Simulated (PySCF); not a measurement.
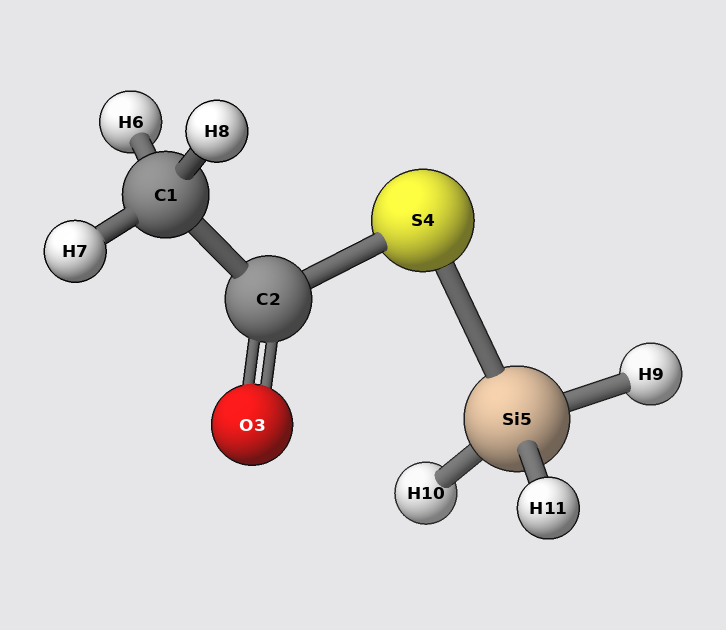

The atoms are numbered. The geometry was computed by an optimisation with PBE0-D3(BJ)/def2-SVP. No frequency run is at hand to confirm it as a minimum.

List the bonds and their lengths.

```json
{"bond": "C1–C2", "length (Å)": "1.502", "order": "single"}
{"bond": "C1–H6", "length (Å)": "1.100", "order": "single"}
{"bond": "C1–H7", "length (Å)": "1.097", "order": "single"}
{"bond": "C1–H8", "length (Å)": "1.100", "order": "single"}
{"bond": "C2–O3", "length (Å)": "1.204", "order": "double"}
{"bond": "C2–S4", "length (Å)": "1.797", "order": "single"}
{"bond": "S4–Si5", "length (Å)": "2.170", "order": "single"}
{"bond": "Si5–H9", "length (Å)": "1.492", "order": "single"}
{"bond": "Si5–H10", "length (Å)": "1.487", "order": "single"}
{"bond": "Si5–H11", "length (Å)": "1.487", "order": "single"}
```

The PBE0-D3(BJ)/def2-SVP geometry optimisation behind this (11 atoms in its input) took 25 s of wall time on one thread of Arm Neoverse V2, with a peak memory of 0.45 GiB. The host was shared, so the time is rough.
